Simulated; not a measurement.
**CH4BClSi: geometry relaxation (part 2 of 2)**

Continued. System: CH4BClSi. Method: RKS PBE-D4/def2-SVP.

Geometry of the input (Å):
```
B  -0.7546  1.4865  -0.1393
Si -0.3672  -0.4366  -0.1027
C  -1.8654  -1.7674  -0.5111
Cl 1.1949  -1.0356  0.2606
H  0.1581  2.2152  0.1074
H  -1.8307  1.9318  -0.3893
H  1.5527  -2.3157  0.3080
H  2.1549  -0.1534  0.5233
```

**Trajectory as extended XYZ, continued**
```
8
Properties=species:S:1:pos:R:3:forces:R:3 step=9 energy=-22151.90407
B    -0.8089    1.5540   -0.1503   -0.1480  -0.2971  -0.0451
Si   -0.7010   -0.3907   -0.1834   -0.0774  -1.0375  -0.0516
C    -1.1225   -2.1730   -0.3422    2.9872   0.2600   0.7383
Cl    1.6315   -0.8990    0.3722    1.5245   1.3479   0.4160
H     0.1515    2.2539    0.1058   -0.0438  -0.0755  -0.0129
H    -1.9025    2.0060   -0.4038   -0.0612   0.1149  -0.0117
H     0.4534   -2.5613    0.0311   -3.5998   0.4750  -0.8655
H     2.5410    0.1349    0.6276   -0.5814  -0.7877  -0.1674
8
Properties=species:S:1:pos:R:3:forces:R:3 step=10 energy=-22153.24528
B    -0.8153    1.5422   -0.1522   -0.2153  -0.2588  -0.0605
Si   -0.6944   -0.4004   -0.1821   -0.1415  -1.2739  -0.0748
C    -0.9692   -2.2008   -0.3056    2.4857   0.7479   0.6308
Cl    1.6849   -0.8562    0.3866    0.8297   0.3415   0.2139
H     0.1476    2.2457    0.1046   -0.0839  -0.1650  -0.0253
H    -1.9046    2.0083   -0.4042   -0.0375   0.0934  -0.0065
H     0.2621   -2.5386   -0.0150   -3.1220   0.3553  -0.7523
H     2.5317    0.1245    0.6250    0.2847   0.1595   0.0747
8
Properties=species:S:1:pos:R:3:forces:R:3 step=11 energy=-22153.40104
B    -0.8277    1.5168   -0.1560   -0.3124  -0.1683  -0.0817
Si   -0.7031   -0.4275   -0.1851   -0.0808  -1.0273  -0.0523
C    -0.8446   -2.1939   -0.2749   -5.3567   3.4461  -1.2032
Cl    1.7543   -0.8327    0.4043    0.3787  -0.2250   0.0856
H     0.1371    2.2242    0.1015   -0.1158  -0.2760  -0.0365
H    -1.9098    2.0050   -0.4057   -0.0019   0.0539   0.0010
H     0.0748   -2.5091   -0.0599    4.7738  -2.4380   1.0920
H     2.5618    0.1419    0.6329    0.7150   0.6346   0.1951
8
Properties=species:S:1:pos:R:3:forces:R:3 step=12 energy=-22153.86273
B    -0.8761    1.5308   -0.1610   -0.1140  -0.1452  -0.1725
Si   -0.6413   -0.3951   -0.2227   -0.2698  -0.7497  -0.2027
C    -0.8493   -2.1203   -0.4340   -0.3928   1.0687   0.4322
Cl    1.8282   -0.8562    0.4777    0.4848   0.0976   0.1685
H     0.0930    2.2130    0.1178   -0.0941  -0.0623   0.1012
H    -1.9665    2.0154   -0.3876    0.0669  -0.0095  -0.0623
H     0.0047   -2.6077    0.0992   -0.1186  -0.4860  -0.3883
H     2.6500    0.1448    0.5677    0.4377   0.2865   0.1238
8
Properties=species:S:1:pos:R:3:forces:R:3 step=13 energy=-22154.11056
B    -0.8687    1.5051   -0.1894   -0.1826  -0.0768   0.1315
Si   -0.6549   -0.4244   -0.2079   -0.2704  -0.5158  -0.1002
C    -1.0087   -2.1258   -0.3143    0.6957   0.7427   0.1762
Cl    1.9086   -0.7503    0.5060    0.4508   0.1147   0.1126
H     0.0882    2.1874    0.1316   -0.0568  -0.0751  -0.0949
H    -1.9538    1.9999   -0.4188    0.0443  -0.0231  -0.0576
H    -0.0493   -2.6869   -0.0743   -0.7459  -0.1966  -0.1918
H     2.7812    0.2198    0.6241    0.0650   0.0299   0.0244
8
Properties=species:S:1:pos:R:3:forces:R:3 step=14 energy=-22154.23491
B    -0.9100    1.4963   -0.1808   -0.0111  -0.0124  -0.0090
Si   -0.6184   -0.4191   -0.2206   -0.2277  -0.0127  -0.1162
C    -1.0483   -2.0640   -0.3879    1.4231  -0.7504   0.7617
Cl    2.0608   -0.7278    0.5732    0.3423   0.1982   0.0746
H     0.0535    2.1685    0.1286   -0.0488   0.0514   0.0170
H    -1.9902    1.9946   -0.4253    0.0449  -0.0709  -0.0362
H    -0.2016   -2.8045   -0.0427   -1.4639   0.6848  -0.7080
H     2.8968    0.2807    0.6125   -0.0587  -0.0881   0.0161
8
Properties=species:S:1:pos:R:3:forces:R:3 step=15 energy=-22154.36630
B    -0.9757    1.5050   -0.1927   -0.0065   0.1150  -0.0300
Si   -0.6712   -0.4064   -0.2322   -0.0420  -0.1281  -0.0414
C    -1.0693   -2.0513   -0.3707    1.0371  -0.3529   0.5299
Cl    2.2533   -0.7491    0.5796    0.1390   0.1760   0.0272
H    -0.0326    2.2068    0.1128    0.0066  -0.0349   0.0256
H    -2.0487    2.0065   -0.4506   -0.0487  -0.0993  -0.0361
H    -0.2949   -2.8419   -0.0735   -1.0133   0.4139  -0.4721
H     3.0817    0.2553    0.6843   -0.0721  -0.0897  -0.0030
8
Properties=species:S:1:pos:R:3:forces:R:3 step=16 energy=-22154.47692
B    -0.9495    1.4906   -0.1879   -0.0445  -0.0323  -0.0074
Si   -0.6468   -0.4292   -0.2192   -0.0507  -0.0486  -0.0153
C    -1.0995   -2.0491   -0.3474    0.6775  -0.1696   0.2633
Cl    2.2954   -0.6444    0.5799    0.0200  -0.0223   0.0123
H    -0.0145    2.1872    0.1436    0.0276   0.0165  -0.0018
H    -2.0232    1.9745   -0.4745   -0.0288  -0.0673  -0.0189
H    -0.4548   -2.9452   -0.1347   -0.6338   0.2542  -0.2384
H     3.1355    0.3403    0.6972    0.0327   0.0695   0.0062
8
Properties=species:S:1:pos:R:3:forces:R:3 step=17 energy=-22154.55984
B    -0.9316    1.4810   -0.1824    0.0009  -0.0857   0.0095
Si   -0.5969   -0.4376   -0.1914   -0.0936  -0.1239  -0.0133
C    -1.1008   -2.0318   -0.3263    0.4084  -0.0606   0.1170
Cl    2.3735   -0.6075    0.5591    0.0962   0.0769   0.0256
H    -0.0123    2.1934    0.1565    0.0195   0.0528  -0.0117
H    -2.0121    1.9317   -0.4961   -0.0172  -0.0544  -0.0052
H    -0.6289   -3.0295   -0.1856   -0.3735   0.2244  -0.1144
H     3.1518    0.4251    0.7232   -0.0407  -0.0294  -0.0076
8
Properties=species:S:1:pos:R:3:forces:R:3 step=18 energy=-22154.60984
B    -0.9206    1.4653   -0.1789   -0.0028  -0.0431   0.0052
Si   -0.5887   -0.4544   -0.1747    0.0569   0.0774   0.0192
C    -1.1053   -2.0243   -0.3257    0.1553  -0.4147   0.0630
Cl    2.4710   -0.5545    0.5814    0.0738   0.0825   0.0191
H    -0.0112    2.1982    0.1456   -0.0047   0.0197  -0.0134
H    -2.0126    1.8872   -0.4952    0.0047  -0.0362  -0.0001
H    -0.8123   -3.0911   -0.2365   -0.2270   0.3606  -0.0818
H     3.2223    0.4983    0.7411   -0.0561  -0.0462  -0.0113
8
Properties=species:S:1:pos:R:3:forces:R:3 step=19 energy=-22154.63658
B    -0.8847    1.4307   -0.1684    0.0421  -0.0031  -0.0050
Si   -0.5094   -0.4820   -0.1469   -0.1472  -0.3791  -0.0301
C    -1.1432   -2.0166   -0.3240    0.1352   0.2011   0.0212
Cl    2.5381   -0.4950    0.6149    0.0295  -0.0217   0.0101
H     0.0077    2.2028    0.1108   -0.0245   0.0165  -0.0065
H    -2.0003    1.7993   -0.4704    0.0138  -0.0241   0.0142
H    -0.9996   -3.1092   -0.3043   -0.0413   0.1656  -0.0015
H     3.2339    0.5947    0.7454   -0.0076   0.0449  -0.0024
8
Properties=species:S:1:pos:R:3:forces:R:3 step=20 energy=-22154.61882 accepted=F
B    -0.8325    1.3936   -0.1674    0.0026   0.0467   0.0555
Si   -0.4642   -0.5214   -0.1351    0.0152  -0.1397  -0.0120
C    -1.1965   -1.9991   -0.3463    0.0029  -0.1823   0.0184
Cl    2.7010   -0.5248    0.6718    0.3833   1.2671   0.0391
H     0.0357    2.1979    0.1003   -0.0104  -0.0248  -0.0262
H    -1.9670    1.7274   -0.4418    0.0370  -0.0066  -0.0132
H    -1.1594   -3.1034   -0.3425   -0.0013   0.2723  -0.0125
H     3.1254    0.7544    0.7180   -0.4294  -1.2328  -0.0492
8
Properties=species:S:1:pos:R:3:forces:R:3 step=21 energy=-22154.64757
B    -0.8451    1.4098   -0.1632   -0.0301  -0.0189  -0.0088
Si   -0.4947   -0.5074   -0.1405   -0.0248  -0.1374  -0.0156
C    -1.1702   -2.0139   -0.3426    0.0430   0.0030   0.0428
Cl    2.5706   -0.4794    0.6453    0.0407   0.0092   0.0119
H     0.0420    2.1909    0.1007    0.0067   0.0179   0.0018
H    -1.9708    1.7649   -0.4454    0.0294   0.0019   0.0040
H    -1.0643   -3.1091   -0.3209   -0.0333   0.1138  -0.0288
H     3.1752    0.6689    0.7236   -0.0315   0.0104  -0.0073
8
Properties=species:S:1:pos:R:3:forces:R:3 step=22 energy=-22154.65016
B    -0.8243    1.3914   -0.1570   -0.0175   0.0111  -0.0028
Si   -0.4811   -0.5279   -0.1423    0.0356   0.0132   0.0375
C    -1.1963   -2.0139   -0.3244   -0.0119   0.3352  -0.0707
Cl    2.6346   -0.4910    0.6758    0.1259   0.3382   0.0078
H     0.0616    2.1785    0.0941    0.0261   0.0033  -0.0021
H    -1.9485    1.7521   -0.4368    0.0113  -0.0144   0.0147
H    -1.1079   -3.0968   -0.3539   -0.0207  -0.3750   0.0289
H     3.1046    0.7325    0.7015   -0.1487  -0.3117  -0.0133
8
Properties=species:S:1:pos:R:3:forces:R:3 step=23 energy=-22154.65932
B    -0.7787    1.3719   -0.1489   -0.0267   0.0014  -0.0136
Si   -0.4498   -0.5508   -0.1241    0.0347  -0.0625  -0.0040
C    -1.2100   -2.0095   -0.3574   -0.0212  -0.0857   0.0410
Cl    2.6858   -0.4726    0.7011    0.0969   0.4967  -0.0135
H     0.1074    2.1616    0.0934    0.0221   0.0021   0.0119
H    -1.9085    1.7256   -0.4162    0.0273   0.0007   0.0016
H    -1.1874   -3.1097   -0.3598   -0.0007   0.1152  -0.0293
H     2.9839    0.8083    0.6689   -0.1323  -0.4678   0.0060
8
Properties=species:S:1:pos:R:3:forces:R:3 step=24 energy=-22154.66971
B    -0.7431    1.3550   -0.1416    0.0152  -0.1169   0.0160
Si   -0.4079   -0.5744   -0.1107   -0.0205   0.0613  -0.0073
C    -1.2265   -2.0011   -0.3542    0.0043  -0.0384   0.0074
Cl    2.7078   -0.4475    0.7060    0.0051   0.1426  -0.0072
H     0.1375    2.1442    0.1165    0.0452   0.0362   0.0059
H    -1.8689    1.7048   -0.4233    0.0001   0.0086  -0.0068
H    -1.2260   -3.0992   -0.3727   -0.0149   0.0196  -0.0093
H     2.8698    0.8431    0.6371   -0.0345  -0.1130   0.0013
8
Properties=species:S:1:pos:R:3:forces:R:3 step=25 energy=-22154.67102
B    -0.7349    1.3473   -0.1204    0.0648  -0.0654  -0.1105
Si   -0.4078   -0.5813   -0.1170   -0.0116   0.0362   0.0271
C    -1.2288   -2.0068   -0.3548   -0.0077  -0.0165   0.0043
Cl    2.6952   -0.4263    0.7328   -0.0147  -0.0556   0.0081
H     0.1555    2.1346    0.1139    0.0226   0.0101   0.0547
H    -1.8519    1.7072   -0.4206   -0.0341   0.0084   0.0370
H    -1.2360   -3.1040   -0.3826   -0.0076   0.0016  -0.0074
H     2.8514    0.8540    0.6058   -0.0117   0.0811  -0.0133
8
Properties=species:S:1:pos:R:3:forces:R:3 step=26 energy=-22154.67535
B    -0.6401    1.2965   -0.1051    0.0095  -0.0863  -0.0431
Si   -0.3553   -0.6415   -0.0968   -0.1574  -0.0604  -0.0306
C    -1.2680   -2.0130   -0.3692    0.0987   0.0978   0.0269
Cl    2.6384   -0.3176    0.7501    0.0878   0.1171   0.0018
H     0.2507    2.0770    0.1564    0.0141  -0.0127   0.0174
H    -1.7535    1.6662   -0.4064   -0.0239   0.0335   0.0103
H    -1.3362   -3.1094   -0.4108    0.0132   0.0407   0.0036
H     2.7067    0.9666    0.5388   -0.0421  -0.1297   0.0136
8
Properties=species:S:1:pos:R:3:forces:R:3 step=27 energy=-22154.68021
B    -0.6330    1.2970   -0.1071    0.0135  -0.0591  -0.0290
Si   -0.3829   -0.6420   -0.1045   -0.0540  -0.0454  -0.0066
C    -1.2593   -2.0323   -0.3674    0.0064   0.0451   0.0050
Cl    2.6458   -0.3025    0.7488    0.0572  -0.0159   0.0163
H     0.2817    2.0484    0.1549    0.0187   0.0054   0.0155
H    -1.7352    1.7052   -0.3954   -0.0433   0.0236  -0.0004
H    -1.3325   -3.1276   -0.4101    0.0296   0.0434   0.0059
H     2.6580    0.9786    0.5378   -0.0281   0.0029  -0.0066
8
Properties=species:S:1:pos:R:3:forces:R:3 step=28 energy=-22154.67234 accepted=F
B    -0.5987    1.2893   -0.1029    0.0082  -0.0535  -0.0077
Si   -0.3589   -0.6509   -0.0927   -0.0434  -0.0660  -0.0098
C    -1.2592   -2.0238   -0.3708    0.0210   0.0603   0.0173
Cl    2.7129   -0.2952    0.7659   -0.1554   0.7793  -0.1691
H     0.3202    2.0338    0.1695    0.0126   0.0184   0.0047
H    -1.6977    1.7071   -0.3948   -0.0076   0.0160  -0.0003
H    -1.3454   -3.1177   -0.4128    0.0175   0.0171  -0.0028
H     2.4695    0.9822    0.4957    0.1471  -0.7715   0.1676
8
Properties=species:S:1:pos:R:3:forces:R:3 step=29 energy=-22154.68234
B    -0.6281    1.2944   -0.1093   -0.0004   0.0344   0.0176
Si   -0.3620   -0.6387   -0.0976    0.0067   0.0517   0.0147
C    -1.2538   -2.0148   -0.3616   -0.0418  -0.1017  -0.0492
Cl    2.6659   -0.3134    0.7707    0.0322   0.0179   0.0031
H     0.2806    2.0512    0.1637    0.0065   0.0114  -0.0097
H    -1.7342    1.6994   -0.3976    0.0130  -0.0028   0.0014
H    -1.3207   -3.1093   -0.4143   -0.0018   0.0046   0.0197
H     2.5949    0.9561    0.5031   -0.0144  -0.0156   0.0024
8
Properties=species:S:1:pos:R:3:forces:R:3 step=30 energy=-22154.68320
B    -0.6054    1.2894   -0.1039   -0.0079   0.0286  -0.0117
Si   -0.3646   -0.6476   -0.0905    0.0220   0.0135   0.0006
C    -1.2550   -2.0212   -0.3764   -0.0401  -0.0470   0.0255
Cl    2.6984   -0.2948    0.7690   -0.0370   0.2467  -0.0546
H     0.3115    2.0384    0.1662    0.0004  -0.0014   0.0044
H    -1.7062    1.7082   -0.3933    0.0164  -0.0030   0.0022
H    -1.3344   -3.1155   -0.4090    0.0102   0.0039  -0.0218
H     2.4985    0.9679    0.4949    0.0360  -0.2413   0.0554
8
Properties=species:S:1:pos:R:3:forces:R:3 step=31 energy=-22154.68424
B    -0.5975    1.2906   -0.1082   -0.0128   0.0012   0.0170
Si   -0.3695   -0.6486   -0.0981    0.0166  -0.0177   0.0142
C    -1.2589   -2.0279   -0.3606   -0.0125  -0.0076  -0.0359
Cl    2.7193   -0.2853    0.7518   -0.0349   0.0965  -0.0249
H     0.3259    2.0309    0.1630    0.0106   0.0046  -0.0100
H    -1.6953    1.7196   -0.3913    0.0055   0.0004  -0.0018
H    -1.3339   -3.1216   -0.4146    0.0038   0.0102   0.0198
H     2.4525    0.9670    0.5150    0.0237  -0.0877   0.0215
8
Properties=species:S:1:pos:R:3:forces:R:3 step=32 energy=-22154.68485
B    -0.5920    1.2837   -0.1026   -0.0004  -0.0006  -0.0437
Si   -0.3714   -0.6567   -0.0905    0.0135  -0.0009   0.0121
C    -1.2652   -2.0310   -0.3653   -0.0189  -0.0083  -0.0005
Cl    2.7112   -0.2733    0.7222   -0.0038   0.0260  -0.0046
H     0.3378    2.0205    0.1567   -0.0013   0.0044   0.0155
H    -1.6851    1.7177   -0.3962   -0.0007   0.0009   0.0162
H    -1.3451   -3.1246   -0.4128    0.0083   0.0067  -0.0005
H     2.4526    0.9884    0.5455    0.0032  -0.0282   0.0054
8
Properties=species:S:1:pos:R:3:forces:R:3 step=33 energy=-22154.68506
B    -0.5910    1.2844   -0.1083   -0.0065   0.0008  -0.0053
Si   -0.3699   -0.6558   -0.0885    0.0151   0.0036   0.0032
C    -1.2638   -2.0296   -0.3651   -0.0201  -0.0104  -0.0001
Cl    2.7138   -0.2761    0.7142    0.0003   0.0023  -0.0011
H     0.3361    2.0225    0.1573    0.0023   0.0036   0.0009
H    -1.6862    1.7172   -0.3960    0.0028   0.0002   0.0019
H    -1.3436   -3.1232   -0.4103    0.0070   0.0024  -0.0015
H     2.4474    0.9853    0.5538   -0.0009  -0.0025   0.0019
```

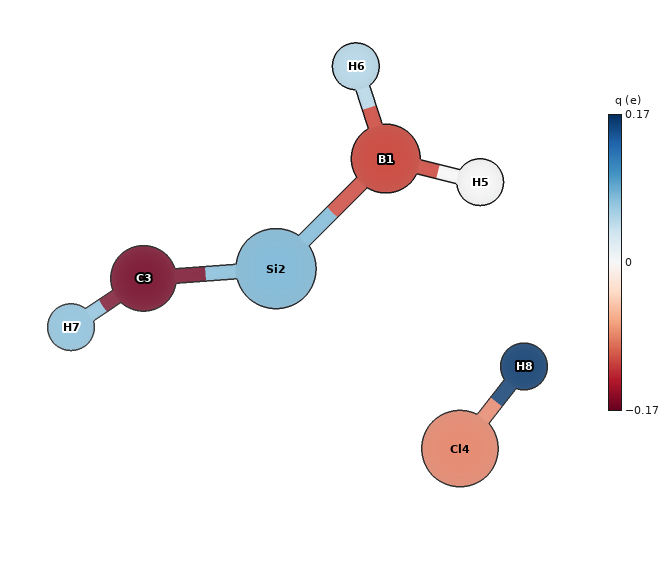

**Figure 1.** Mulliken charges, as the colour of each atom (ball-and-stick view, seen on its broad side; atoms are numbered from 1 in the order of the input). By element: B −0.11, Si +0.07, C −0.17, Cl −0.08 and H 0.00 to +0.16 e.

The run behind this (8 atoms in its input) needed 49 s (wall time) on 2 threads of Arm Neoverse V2. Command: `dft run in.yaml --threads 2 --pin off --events-out ev --progress --plain --max-ram 4352MiB`. The host was shared with other jobs. The program was a development build.
